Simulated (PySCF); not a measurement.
**C$_{2}$H$_{12}$N$_{2}$OSi$_{4}$ (SMILES C=N[SiH2]N([SiH3])[SiH2]C(=O)[SiH3]): density, localisation and related maps**

```yaml
atoms:
  - { symbol: C, position_ang: [-3.9548, -0.6528, 0.7795] }
  - { symbol: N, position_ang: [-2.9109, -0.0341, 1.0648] }
  - { symbol: Si, position_ang: [-1.9875, 1.1679, 0.2463] }
  - { symbol: N, position_ang: [-0.4941, 0.3870, -0.1987] }
  - { symbol: Si, position_ang: [-0.5176, -0.8676, -1.4517] }
  - { symbol: Si, position_ang: [0.9062, 0.7854, 0.6940] }
  - { symbol: C, position_ang: [2.2609, -0.2099, -0.2218] }
  - { symbol: O, position_ang: [1.9034, -0.9256, -1.1430] }
  - { symbol: Si, position_ang: [4.1314, -0.1852, 0.2147] }
  - { symbol: H, position_ang: [-4.3157, -1.4266, 1.4539] }
  - { symbol: H, position_ang: [-4.5664, -0.4739, -0.1092] }
  - { symbol: H, position_ang: [-1.7237, 2.1476, 1.2952] }
  - { symbol: H, position_ang: [-2.5429, 1.7892, -0.9588] }
  - { symbol: H, position_ang: [-0.1861, -2.1732, -0.8903] }
  - { symbol: H, position_ang: [-1.9655, -0.9619, -1.7556] }
  - { symbol: H, position_ang: [0.0803, -0.3602, -2.6827] }
  - { symbol: H, position_ang: [0.9254, 0.3600, 2.0974] }
  - { symbol: H, position_ang: [1.2586, 2.2057, 0.5783] }
  - { symbol: H, position_ang: [4.8988, -0.4188, -1.0038] }
  - { symbol: H, position_ang: [4.3591, -1.2533, 1.1861] }
  - { symbol: H, position_ang: [4.4322, 1.1174, 0.8050] }
```

Geometry: GFN2-xTB.

These are results of PBE0/pcSseg-1, SCF density, gas phase, non-relativistic (PySCF 2.14.0), not measurements.

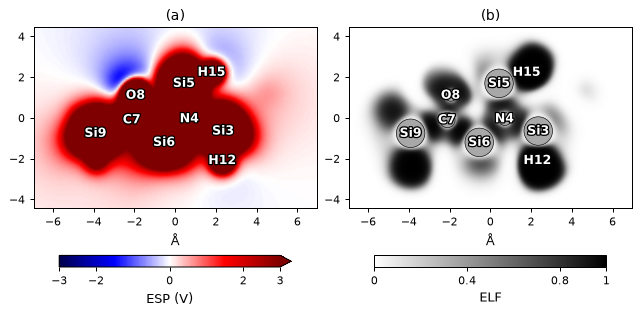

Figure 1. (a) molecular electrostatic potential; (b) electron localisation function on the plane of atoms Si3, N4 and Si5. Grey discs cover the atomic cores in the ELF map.

> What does the map show?

- The section cuts through Si, N, C, O and H sites.
- C–O (1.22 Å): the ELF peaks at about 0.85 between the atoms (a multiple bond).
- Si–N (1.71 Å): the ELF peaks at about 0.90 between the atoms (a polar covalent bond).
- C–Si (1.91 Å): the ELF peaks at about 1 between the atoms; a covalent bond.
- Si–N (1.77 Å): the ELF peaks at about 0.90 between the atoms: a polar covalent bond.
- Si–H (1.46 Å): the ELF climbs to about 1 towards the hydrogen, as it does in any bond to H.
- The ELF also peaks beside O8, away from the bonds: lone-pair regions.
- In this plane, outside the dense part of the molecule, the potential is most negative (−1.4 V) near O8.

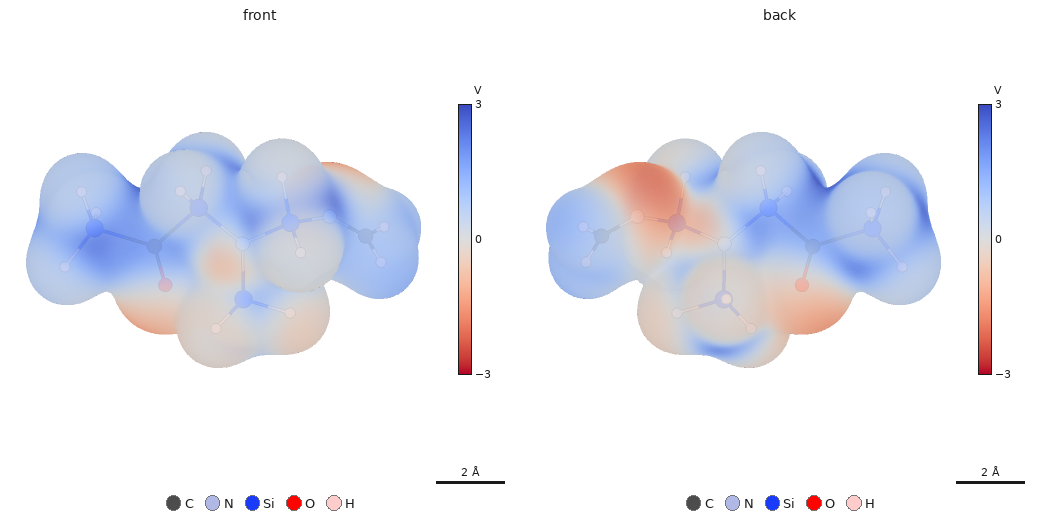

Figure 2. The electrostatic potential painted on the density surface at 0.004 e/bohr³, seen from the front and from behind; red is negative and blue positive.

> Describe the electrostatic potential map.

The most negative region (about −1.8 V, or −42 kcal/mol for a unit charge) lies over N2, the most positive (about +2.5 V, or +58 kcal/mol for a unit charge) over Si6 and Si9. N2 is a likely acceptor of a hydrogen bond.

> How polar is the molecule by this calculation?

Its dipole moment is 1.17 D.

Time and hardware: the PBE0/pcSseg-1 NMR shielding run behind this (21 atoms in its input) took 93 s (wall time) on one thread of Arm Neoverse V1, with a peak memory of 1.1 GiB. The host was shared with other jobs, which can slow a run.
